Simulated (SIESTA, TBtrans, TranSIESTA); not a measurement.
# CO in line between two Bi chains: electron transport, part 2 of 3

Aim: how much does the transmission of CO in line between two Bi chains hang on the level of theory, and what does each level cost? The current runs along the third cell vector; the first and last atoms are layers of the leads.

SIESTA 5.4.2, TranSIESTA 5.4.2 and TBtrans 5.4.2; PBE, numerical atomic orbitals (DZP), PseudoDojo norm-conserving files converted to PSML; other levels are named step by step (the session's first sound run).

So far. Step 2 (The electrode): SIESTA lists orbital radii in bohr. The longest on the lead's atoms, 7.03 bohr, is 3.72 Å, so two such orbitals overlap up to 7.43 Å; the nearest atoms of layers two apart are 11.60 Å apart. The projectors of the pseudopotentials let the Hamiltonian reach a little farther than the overlap. Step 3 (Self-consistent junction, 0 V, case PBE, DZP): The open region is not held to a fixed charge; it ends 0.0092 electron under neutrality, which is small.

### Step 4. Transmission at zero bias, case PBE, DZP

This step: PBE, numerical atomic orbitals (DZP), PseudoDojo norm-conserving files converted to PSML; open system by non-equilibrium Green functions (TBtrans 5.4.2).

With the Hamiltonian fixed, the transmission follows on an energy grid along the real axis; no further self-consistency is needed.

TBT.fdf reads:

```
TS.Voltage 0 eV
%block TBT.k
  1 0 0 0.0
  0 1 0 0.0
  0 0 1 0.0
%endblock TBT.k
%block TBT.Contour.line
  from -2.0125 eV to 2.0125 eV
  delta 0.025 eV
  method mid-rule
%endblock TBT.Contour.line
TBT.T.Bulk true
TBT.DOS.Gf true
TBT.T.Eig 3
TBT.Elecs.Eta 0.0001 eV
TBT.DOS.A true
TBT.Current.Orb true
%include DEV.fdf
```

The run is started by

```bash
OMP_NUM_THREADS=1 mpirun -n 2 tbtrans TBT.fdf > dzp.tbt0.out
```

Log:

```text
[set-up: chosen lines alone; mixer, timer, moment and ruler lines and repeats of a warning are left out throughout]
                           *  WELCOME TO TBtrans  *
reinit: Reading from file TBT.fdf
reinit: System Label: DEV
tbt: Number of transport k-points = 1
tbt: Electronic temperature (reference)             =  300.0000 K
tbt: No applied bias
tbt:           >> Electrodes <<
tbt: >> Left
tbt:   Chemical shift                               =    0.000000 eV
tbt:   Electronic temperature                       =  300.000000 K
tbt:   Electrode self-energy imaginary Eta          =  0.1000E-03 eV
tbt: >> Right
tbt:   Chemical shift                               =    0.000000 eV
tbt:   Electronic temperature                       =  300.000000 K
tbt:   Electrode self-energy imaginary Eta          =  0.1000E-03 eV
ts:              >> TBtrans contour <<
 Left principal cell is perfect!
 Right principal cell is perfect!
Region (6): [A]-device
  [ 4 -- 9 ]
  [ 1 -- 3 ]
  [ 4 -- 5 ]
  [ 10 -- 12 ]
  [ 8 -- 9 ]
Region (3): [TRI] device region
tbt: [memory] sum of electrode and sparse: 884.969 kB
tbt: Estimated file size of DEV.TBT.nc: 4.773 MB
[...]
Currents (ensure entire Fermi function window):
Left -> Right, V [V] / I [A]:  0.00000     V /  0.00000     A
Left -> Right, V [V] / P [W]:  0.00000     V /  0.00000     W
```

Elapsed: 3.7 s, on 2 MPI ranks of Arm Neoverse N1, shared host; peak memory 0.19 GiB.

This step gave:

```
transmission at the Fermi level : 1.628
open channels of the lead       : 2.999
conductance                     : 1.627 G₀
thermopower                     : 1.833 μV/K
```

One spin. Table of transmission by energy, zero at the Fermi level:

```
energy (eV)  transmission
    -2.0000        0.0390
    -1.7500        0.0424
    -1.5000        0.0457
    -1.3250          1.94
    -1.2500          1.92
    -1.0000          1.84
    -0.7500          1.81
    -0.5000          1.77
    -0.2500          1.71
     0.0000          1.63
     0.2500          1.51
     0.5000          1.36
     0.7500          1.19
     1.0000         0.993
     1.2500         0.770
     1.5000         0.507
     1.7500         0.159
     2.0000        0.0848
```

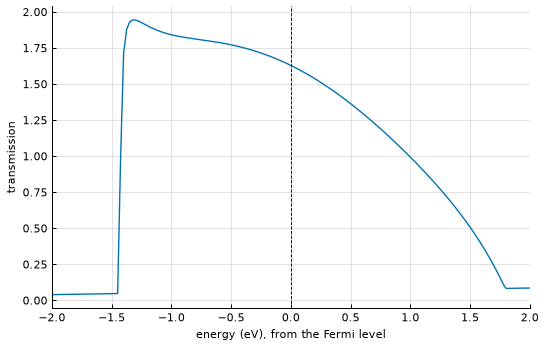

Transmission, plotted against energy.

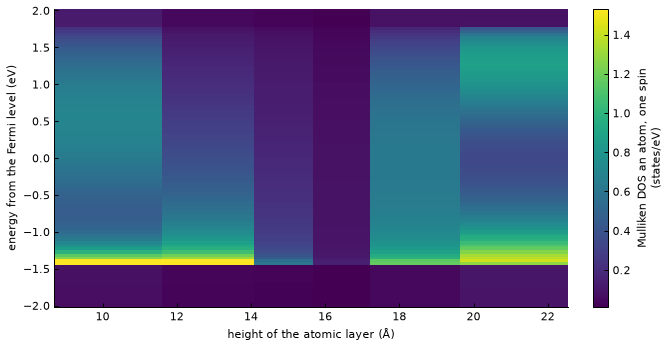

Mulliken DOS an atom, one spin over height of the atomic layer and energy from the Fermi level.

One spin. The open channels of the lead by energy, zero at the Fermi level:

```
energy (eV)  open channels of the lead
    -2.0000                      1.000
    -1.7500                      1.000
    -1.5000                      1.000
    -1.2500                       3.00
    -1.0000                       3.00
    -0.7500                       3.00
    -0.5000                       3.00
    -0.2500                       3.00
     0.0000                       3.00
     0.2500                       3.00
     0.5000                       3.00
     0.7500                       3.00
     1.0000                       3.00
     1.2500                       3.00
     1.5000                       3.00
     1.7500                       3.00
     2.0000                      1.000
```

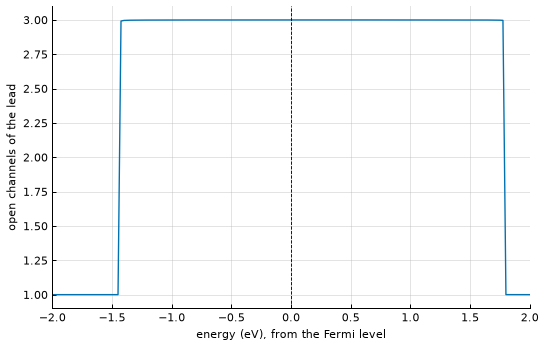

Open channels of the lead against energy.

One spin; device region. The density of states, device by energy, zero at the Fermi level; read off at these points:

```
energy (eV)  density of states, device (states/eV)
      -2.00                                  0.244
      -1.80                                  0.256
      -1.60                                  0.268
      -1.42                                   6.48
      -1.40                                   6.43
      -1.20                                   4.09
      -1.00                                   3.19
      -0.80                                   2.71
      -0.60                                   2.46
      -0.40                                   2.32
      -0.20                                   2.24
       0.00                                   2.22
       0.20                                   2.23
       0.40                                   2.27
       0.60                                   2.31
       0.80                                   2.33
       1.00                                   2.31
       1.20                                   2.22
       1.40                                   2.01
       1.60                                   1.61
       1.80                                  0.348
       2.00                                  0.344
```

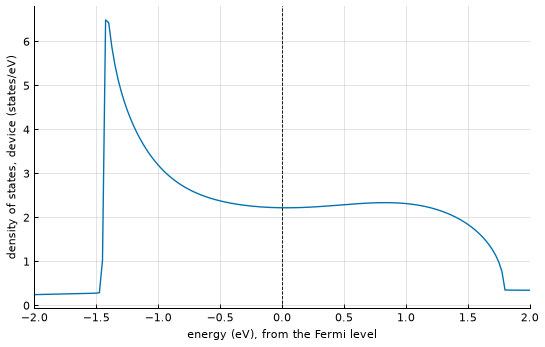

Density of states, device, plotted against energy.

Table of eigenchannel transmission by energy, zero at the Fermi level:

```
energy (eV)  channel 1  channel 2  channel 3
    -2.0000     0.0390    7.9e-13    7.9e-13
    -1.7500     0.0424    2.8e-11    2.8e-11
    -1.5000     0.0457     6.4e-8     6.4e-8
    -1.2500      0.938      0.938     0.0488
    -1.0000      0.894      0.894     0.0517
    -0.7500      0.876      0.876     0.0546
    -0.5000      0.857      0.857     0.0573
    -0.2500      0.827      0.827     0.0600
     0.0000      0.783      0.783     0.0626
     0.2500      0.723      0.723     0.0652
     0.5000      0.648      0.648     0.0678
     0.7500      0.559      0.559     0.0704
     1.0000      0.460      0.460     0.0730
     1.2500      0.347      0.347     0.0757
     1.5000      0.214      0.214     0.0786
     1.7500     0.0816     0.0386     0.0386
     2.0000     0.0848     1.2e-9     1.2e-9
```

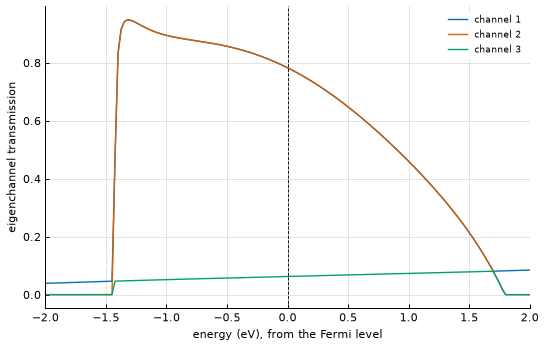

Eigenchannel transmission, plotted against energy.

The conductance is 1.63 G0. The largest eigenchannels at the Fermi level pass 0.78, 0.78 and 0.063. By hand: With G0 = 2e²/h = 77.48 µS, G = 1.63 × 77.48 µS = 126 µS, a resistance of 7.93 kΩ. Mott's formula S = −(π²k²T/3e) d ln T/dE has the factor 7.33 µV/K × eV at 300 K; T(−0.05 eV) = 1.648 and T(+0.05 eV) = 1.607 give a slope of -0.250 per eV and S ≈ 1.83 µV/K, against 1.83 from the full integral. The shot noise follows from the channels: F = ΣT(1 − T)/ΣT = 0.399 / 1.63 = 0.25.

### Step 5. The junction at zero bias, case basis TZP

This step: PBE, numerical atomic orbitals (TZP), PseudoDojo norm-conserving files converted to PSML; open system by non-equilibrium Green functions (TranSIESTA 5.4.2).

Changed here: basis TZP. A smaller basis is cheaper as a rule and a larger one more complete; the conductance shows what that is worth. The electrode was run again at this level first.

DEV.fdf reads:

```
SystemLabel DEV
NumberOfAtoms 12
NumberOfSpecies 3
%block ChemicalSpeciesLabel
  1 83 Bi
  2 6 C
  3 8 O
%endblock ChemicalSpeciesLabel
LatticeConstant 1.0 Ang
%block LatticeVectors
  9.000000 0.000000 0.000000
  0.000000 9.000000 0.000000
  0.000000 0.000000 31.234500
%endblock LatticeVectors
AtomicCoordinatesFormat Ang
%block AtomicCoordinatesAndAtomicSpecies
  4.500000 4.500000 1.450000 1
  4.500000 4.500000 4.350000 1
  4.500000 4.500000 7.250000 1
  4.500000 4.500000 10.150000 1
  4.500000 4.500000 13.050000 1
  4.500000 4.500000 15.092300 2
  4.500000 4.500000 16.252300 3
  4.500000 4.500000 18.184500 1
  4.500000 4.500000 21.084500 1
  4.500000 4.500000 23.984500 1
  4.500000 4.500000 26.884500 1
  4.500000 4.500000 29.784500 1
%endblock AtomicCoordinatesAndAtomicSpecies
XC.Functional GGA
XC.Authors PBE
PAO.BasisSize TZP
PAO.EnergyShift 0.01 Ry
PAO.SplitNorm 0.15
Mesh.Cutoff 300 Ry
ElectronicTemperature 300 K
Spin non-polarized
MaxSCFIterations 200
SCF.MustConverge true
SCF.DM.Tolerance 0.002
SCF.H.Tolerance 0.03 eV
TS.SCF.DM.Tolerance 0.0001
TS.SCF.H.Tolerance 2.205e-04 Ry
SCF.Mixer.Method Pulay
SCF.Mixer.Weight 0.1
SCF.Mixer.History 10
WriteMullikenPop 1
%block kgrid.MonkhorstPack
  1 0 0 0.0
  0 1 0 0.0
  0 0 5 0.0
%endblock kgrid.MonkhorstPack
%block TS.Elecs
  Left
  Right
%endblock TS.Elecs
%block TS.Elec.Left
  HS ELEC.TSHS
  DM-init bulk
  chemical-potential Left
  semi-inf-direction -A3
  electrode-position 1
  bulk true
  Eta 0.0001 eV
  Out-of-core true
  tbt.Out-of-core false
%endblock TS.Elec.Left
%block TS.Elec.Right
  HS ELEC.TSHS
  DM-init bulk
  chemical-potential Right
  semi-inf-direction +A3
  electrode-position end -1
  bulk true
  Eta 0.0001 eV
  Out-of-core true
  tbt.Out-of-core false
%endblock TS.Elec.Right
%block TS.ChemPots
  Left
  Right
%endblock TS.ChemPots
%block TS.ChemPot.Left
  mu V/2
  contour.eq
    begin
      C-Left
      T-Left
    end
%endblock TS.ChemPot.Left
%block TS.Contour.C-Left
  part circle
  from -50.0 eV + V/2 to -10 kT + V/2
  points 25
  method g-legendre
%endblock TS.Contour.C-Left
%block TS.Contour.T-Left
  part tail
  from prev to inf
  points 10
  method g-fermi
%endblock TS.Contour.T-Left
%block TS.ChemPot.Right
  mu -V/2
  contour.eq
    begin
      C-Right
      T-Right
    end
%endblock TS.ChemPot.Right
%block TS.Contour.C-Right
  part circle
  from -50.0 eV - V/2 to -10 kT - V/2
  points 25
  method g-legendre
%endblock TS.Contour.C-Right
%block TS.Contour.T-Right
  part tail
  from prev to inf
  points 10
  method g-fermi
%endblock TS.Contour.T-Right
TS.Elecs.Neglect.Principal true
TS.Contours.Eq.Pole 2.5 eV
%block TS.Contours.nEq
  neq
%endblock TS.Contours.nEq
%block TS.Contour.nEq.neq
  part line
  from -|V|/2 - 5 kT to |V|/2 + 5 kT
  delta 0.02 eV
  method mid-rule
%endblock TS.Contour.nEq.neq
SaveElectrostaticPotential true
DM.UseSaveDM true
SolutionMethod transiesta
TS.Voltage 0 eV
TS.SCF.dQ.Converge false
TS.Contours.nEq.Eta 0.005 eV
```

The run is started by

```bash
OMP_NUM_THREADS=1 mpirun -n 2 siesta DEV.fdf > tzp.scf0.out
```

Log:

```text
[...]
initatomlists: Number of atoms, orbitals, and projectors:     12   254   201
siesta: k-grid: Number of k-points = 3
ts: Voltage                                         =    0.0000 Volts
Attempting to read DM, EDM from TSDE file... Failed...
Attempting to read DM from file... Failed...
InitMesh: MESH = 96 x 96 x 360 = 3317760
[...]
iscf     Eharris(eV)        E_KS(eV)     FreeEng(eV)     dDmax    Ef(eV) dHmax(eV)
[...]
ts-scf:   10   -26799.447914   -26799.466530   -26799.466530  0.001311 -4.091447  0.006766
[...]
ts-q:    68.960    44.077     0.996    44.077     0.957 -0.105E-01
ts-scf:   13   -26799.473368   -26799.473591   -26799.473591  0.000039 -4.091447  0.000452
[...]
SCF Convergence by DM+H criterion
max |DM_out - DM_in|         :     0.0000389748
max |H_out - H_in|      (eV) :     0.0004517371
     Q(TS) - Q(dev)          :    -0.0105212913
SCF cycle converged after 13 iterations
Total charge                  [Q]  :    159.98948
Excess charge                [dQ]  : -1.05213E-02
siesta:         Total =  -22910.696503
siesta:         Fermi =      -4.091447
dhscf: Vacuum level (max, mean) =    0.039490   -0.059200 eV
Job completed
```

It took 82 s on 2 MPI ranks; peak memory 0.91 GiB.

The open region is not held to a fixed charge; it ends 0.011 electron under neutrality, which is small. The largest force on an atom between the electrode layers and over 3 Å from them is 7.6 eV/Å, so this geometry lies far from its minimum at this level.

### Step 6. T(E) at 0 V, case basis TZP

This step: PBE, numerical atomic orbitals (TZP), PseudoDojo norm-conserving files converted to PSML; open system by non-equilibrium Green functions (TBtrans 5.4.2).

TBT.fdf is that of step 4.

The run is started by

```bash
OMP_NUM_THREADS=1 mpirun -n 2 tbtrans TBT.fdf > tzp.tbt0.out
```

Log:

```text
[set-up: chosen lines alone; mixer, timer, moment and ruler lines and repeats of a warning are left out throughout]
                           *  WELCOME TO TBtrans  *
reinit: Reading from file TBT.fdf
reinit: System Label: DEV
tbt: Number of transport k-points = 1
tbt: Electronic temperature (reference)             =  300.0000 K
tbt: No applied bias
tbt:           >> Electrodes <<
tbt: >> Left
tbt:   Chemical shift                               =    0.000000 eV
tbt:   Electronic temperature                       =  300.000000 K
[...]
tbt:   Chemical shift                               =    0.000000 eV
tbt:   Electronic temperature                       =  300.000000 K
tbt:   Electrode self-energy imaginary Eta          =  0.1000E-03 eV
ts:              >> TBtrans contour <<
 Left principal cell is perfect!
 Right principal cell is perfect!
Region (6): [A]-device
  [ 4 -- 9 ]
  [ 1 -- 3 ]
  [ 4 -- 5 ]
  [ 10 -- 12 ]
  [ 8 -- 9 ]
Region (3): [TRI] device region
tbt: [memory] sum of electrode and sparse: 1.312 MB
tbt: Estimated file size of DEV.TBT.nc: 7.338 MB
[...]
Currents (ensure entire Fermi function window):
Left -> Right, V [V] / I [A]:  0.00000     V /  0.00000     A
Left -> Right, V [V] / P [W]:  0.00000     V /  0.00000     W
```

The job ended after 5.8 s (2 MPI ranks; peak memory 0.19 GiB).

One spin. The transmission by energy, zero at the Fermi level:

```
energy (eV)  transmission
     -2.000        0.0387
     -1.800        0.0414
     -1.600        0.0441
     -1.400          1.72
     -1.325          1.94
     -1.200          1.90
     -1.000          1.83
     -0.800          1.80
     -0.600          1.78
     -0.400          1.74
     -0.200          1.69
      0.000          1.62
      0.200          1.53
      0.400          1.43
      0.600          1.30
      0.800          1.15
      1.000         0.996
      1.200         0.820
      1.400         0.619
      1.600         0.376
      1.800        0.0810
      2.000        0.0835
```

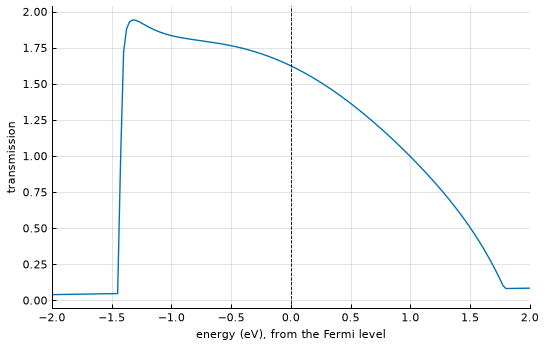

Transmission against energy.

The conductance is 1.62 G0, within 0.5 % of that of the case PBE, DZP. The largest eigenchannels at the Fermi level pass 0.78, 0.78 and 0.062.

### Step 7. Self-consistent junction, 0 V, case functional LDA

This step: LDA, numerical atomic orbitals (DZP), PseudoDojo norm-conserving files converted to PSML; open system by non-equilibrium Green functions (TranSIESTA 5.4.2).

Changed here: functional LDA. The functional moves the levels of the channel against the Fermi level. The electrode was run again at this level first.

DEV.fdf, as its differences from that of step 5:

```diff
@@ -29,5 +29,5 @@
 %endblock AtomicCoordinatesAndAtomicSpecies
-XC.Functional GGA
-XC.Authors PBE
-PAO.BasisSize TZP
+XC.Functional LDA
+XC.Authors PW92
+PAO.BasisSize DZP
 PAO.EnergyShift 0.01 Ry
```

The run is started by

```bash
OMP_NUM_THREADS=1 mpirun -n 2 siesta DEV.fdf > lda.scf0.out
```

Log:

```text
[...]
initatomlists: Number of atoms, orbitals, and projectors:     12   206   201
siesta: k-grid: Number of k-points = 3
ts: Voltage                                         =    0.0000 Volts
Attempting to read DM, EDM from TSDE file... Failed...
Attempting to read DM from file... Failed...
InitMesh: MESH = 96 x 96 x 360 = 3317760
[...]
iscf     Eharris(eV)        E_KS(eV)     FreeEng(eV)     dDmax    Ef(eV) dHmax(eV)
[...]
ts-scf:   10   -26773.522789   -26773.542027   -26773.542027  0.000928 -4.336772  0.004063
[...]
ts-q:    69.007    44.127     0.944    44.127     0.910 -0.110E-01
ts-scf:   13   -26773.545015   -26773.545787   -26773.545787  0.000059 -4.336772  0.000331
[...]
SCF Convergence by DM+H criterion
max |DM_out - DM_in|         :     0.0000593020
max |H_out - H_in|      (eV) :     0.0003306136
     Q(TS) - Q(dev)          :    -0.0109849088
SCF cycle converged after 13 iterations
Total charge                  [Q]  :    159.98902
Excess charge                [dQ]  : -1.09849E-02
siesta:         Total =  -22870.608545
siesta:         Fermi =      -4.336772
dhscf: Vacuum level (max, mean) =    0.042378   -0.054332 eV
Job completed
```

Run time: 46 s. Hardware: 2 MPI ranks; peak memory 0.86 GiB.

The open region is not held to a fixed charge; it ends 0.011 electron under neutrality, which is small. The largest force on an atom between the electrode layers and over 3 Å from them is 7.4 eV/Å, so this geometry lies far from its minimum at this level.

### Step 8. Transmission at zero bias, case functional LDA

This step: LDA, numerical atomic orbitals (DZP), PseudoDojo norm-conserving files converted to PSML; open system by non-equilibrium Green functions (TBtrans 5.4.2).

TBT.fdf is that of step 6.

The run is started by

```bash
OMP_NUM_THREADS=1 mpirun -n 2 tbtrans TBT.fdf > lda.tbt0.out
```

Log:

```text
[set-up: chosen lines alone; mixer, timer, moment and ruler lines and repeats of a warning are left out throughout]
                           *  WELCOME TO TBtrans  *
reinit: Reading from file TBT.fdf
reinit: System Label: DEV
tbt: Number of transport k-points = 1
tbt: Electronic temperature (reference)             =  300.0000 K
tbt: No applied bias
tbt:           >> Electrodes <<
tbt: >> Left
tbt:   Chemical shift                               =    0.000000 eV
tbt:   Electronic temperature                       =  300.000000 K
[...]
tbt:   Chemical shift                               =    0.000000 eV
tbt:   Electronic temperature                       =  300.000000 K
tbt:   Electrode self-energy imaginary Eta          =  0.1000E-03 eV
ts:              >> TBtrans contour <<
 Left principal cell is perfect!
 Right principal cell is perfect!
Region (6): [A]-device
  [ 4 -- 9 ]
  [ 1 -- 3 ]
  [ 4 -- 5 ]
  [ 10 -- 12 ]
  [ 8 -- 9 ]
Region (3): [TRI] device region
tbt: [memory] sum of electrode and sparse: 884.969 kB
tbt: Estimated file size of DEV.TBT.nc: 4.773 MB
[...]
Currents (ensure entire Fermi function window):
Left -> Right, V [V] / I [A]:  0.00000     V /  0.00000     A
Left -> Right, V [V] / P [W]:  0.00000     V /  0.00000     W
```

It took 3.7 s on 2 MPI ranks; peak memory 0.2 GiB.

One spin. The transmission by energy, zero at the Fermi level:

```
energy (eV)  transmission
     -2.000        0.0366
     -1.800        0.0394
     -1.600        0.0420
     -1.400          1.57
     -1.275          1.93
     -1.200          1.91
     -1.000          1.86
     -0.800          1.83
     -0.600          1.80
     -0.400          1.77
     -0.200          1.72
      0.000          1.65
      0.200          1.57
      0.400          1.46
      0.600          1.33
      0.800          1.18
      1.000          1.02
      1.200         0.834
      1.400         0.623
      1.600         0.370
      1.800        0.0797
      2.000        0.0821
```

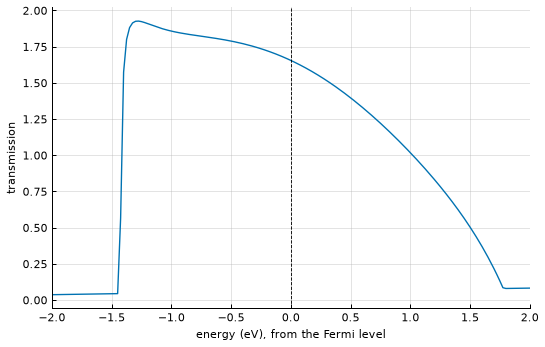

Transmission against energy.

The conductance is 1.65 G0, 1.7 % over that of the case PBE, DZP. The largest eigenchannels at the Fermi level pass 0.80, 0.80 and 0.060.

### Step 9. Self-consistent junction, 0 V, case basis SZP

This step: PBE, numerical atomic orbitals (SZP), PseudoDojo norm-conserving files converted to PSML; open system by non-equilibrium Green functions (TranSIESTA 5.4.2).

Changed here: basis SZP. A smaller basis is cheaper as a rule and a larger one more complete; the conductance shows what that is worth. The electrode was run again at this level first.

DEV.fdf, as its differences from that of step 7:

```diff
@@ -29,5 +29,5 @@
 %endblock AtomicCoordinatesAndAtomicSpecies
-XC.Functional LDA
-XC.Authors PW92
-PAO.BasisSize DZP
+XC.Functional GGA
+XC.Authors PBE
+PAO.BasisSize SZP
 PAO.EnergyShift 0.01 Ry
```

The run is started by

```bash
OMP_NUM_THREADS=1 mpirun -n 2 siesta DEV.fdf > szp.scf0.out
```

Log:

```text
[...]
initatomlists: Number of atoms, orbitals, and projectors:     12   158   201
siesta: k-grid: Number of k-points = 3
ts: Voltage                                         =    0.0000 Volts
Attempting to read DM, EDM from TSDE file... Failed...
Attempting to read DM from file... Failed...
InitMesh: MESH = 96 x 96 x 360 = 3317760
[...]
iscf     Eharris(eV)        E_KS(eV)     FreeEng(eV)     dDmax    Ef(eV) dHmax(eV)
[...]
ts-scf:   10   -26795.340184   -26795.360773   -26795.360773  0.000484 -4.215797  0.018372
[...]
ts-q:    69.092    44.196     0.876    44.196     0.838  0.144E-02
ts-scf:   13   -26795.377592   -26795.376083   -26795.376083  0.000038 -4.215797  0.000397
[...]
SCF Convergence by DM+H criterion
max |DM_out - DM_in|         :     0.0000376685
max |H_out - H_in|      (eV) :     0.0003965917
     Q(TS) - Q(dev)          :     0.0014419991
SCF cycle converged after 13 iterations
Total charge                  [Q]  :    160.00144
Excess charge                [dQ]  :  1.44200E-03
siesta:         Total =  -22907.514654
siesta:         Fermi =      -4.215797
dhscf: Vacuum level (max, mean) =    0.081980   -0.017385 eV
Job completed
```

The job ended after 62 s (2 MPI ranks; peak memory 0.81 GiB).

The open region is not held to a fixed charge; it ends 0.0014 electron over neutrality, which is small. The largest force on an atom between the electrode layers and over 3 Å from them is 11 eV/Å, so this geometry lies far from its minimum at this level.

(Continued in part 3 of 3.)

[Logs are printed without paths, hosts, clocks, repeated set-up lines and the standing remarks that a program may print on its own settings, such as how far it seeks lower states.]

[Hosts, paths, dates, database ids (printed as entryN), source tags and the programs' standing remarks are cut or masked in the printed files.]

[The hand estimate by Mott's formula is printed only where it lies within 25 % of the full integral.]
